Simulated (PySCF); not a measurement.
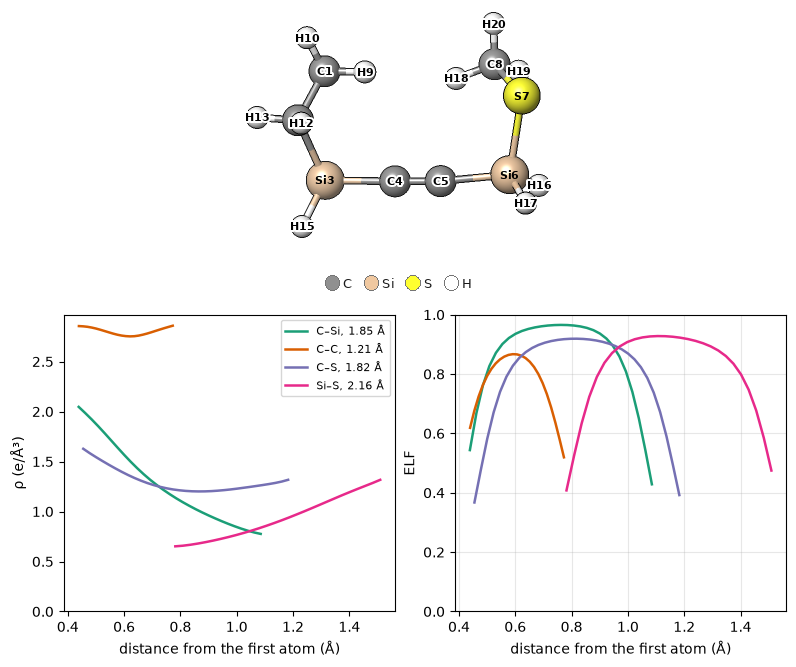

Figure 1: C5H12SSi2. Total electron density and electron localisation function along straight lines between neighbouring atoms. The curves leave out the atomic cores. The structure is drawn too.

Geometry: GFN2-xTB.

Level of theory: PBE0/pcSseg-1, SCF density, gas phase, non-relativistic (PySCF).

| atom | x (Å) | y (Å) | z (Å) |
| --- | --- | --- | --- |
| C | -1.6785 | 1.5882 | 0.7044 |
| C | -2.6238 | 0.3933 | 0.6386 |
| Si | -2.2270 | -0.7966 | -0.7961 |
| C | -0.4537 | -1.3102 | -0.6208 |
| C | 0.7086 | -1.6286 | -0.4906 |
| Si | 2.5016 | -1.9737 | -0.2124 |
| S | 3.2173 | -0.4276 | 1.1098 |
| C | 2.7148 | 1.0471 | 0.1702 |
| H | -0.6580 | 1.2558 | 0.8827 |
| H | -1.9595 | 2.2636 | 1.5112 |
| H | -1.6961 | 2.1491 | -0.2282 |
| H | -2.5793 | -0.1436 | 1.5882 |
| H | -3.6495 | 0.7542 | 0.5368 |
| H | -2.3641 | -0.1119 | -2.0889 |
| H | -3.0735 | -1.9927 | -0.7299 |
| H | 3.2141 | -1.8611 | -1.4847 |
| H | 2.7347 | -3.2048 | 0.5225 |
| H | 1.6587 | 0.9801 | -0.0738 |
| H | 3.3085 | 1.1253 | -0.7358 |
| H | 2.8997 | 1.9046 | 0.8086 |

> What can be read from the curves?

C–Si (1.85 Å): ρ is about 0.93 e/Å³ halfway; the ELF peaks at about 0.95 between the atoms: localised, covalent bonding.
C–C (1.21 Å): ρ is about 2.8 e/Å³ halfway; the ELF peaks at about 0.85 between the atoms (a short, multiple covalent bond).
C–S (1.82 Å): ρ is about 1.2 e/Å³ halfway; the ELF peaks at about 0.90 between the atoms, as expected for a shared electron pair.
Si–S (2.16 Å): ρ at the midpoint is about 0.83 e/Å³; the ELF peaks at about 0.95 between the atoms; localised, covalent bonding.

Timing: the PBE0/pcSseg-1 NMR shielding run behind this (20 atoms in its input) took 1.7 min (wall time) on one thread of Arm Neoverse N1, with a peak memory of 0.98 GiB. The host was shared, so the time is rough.
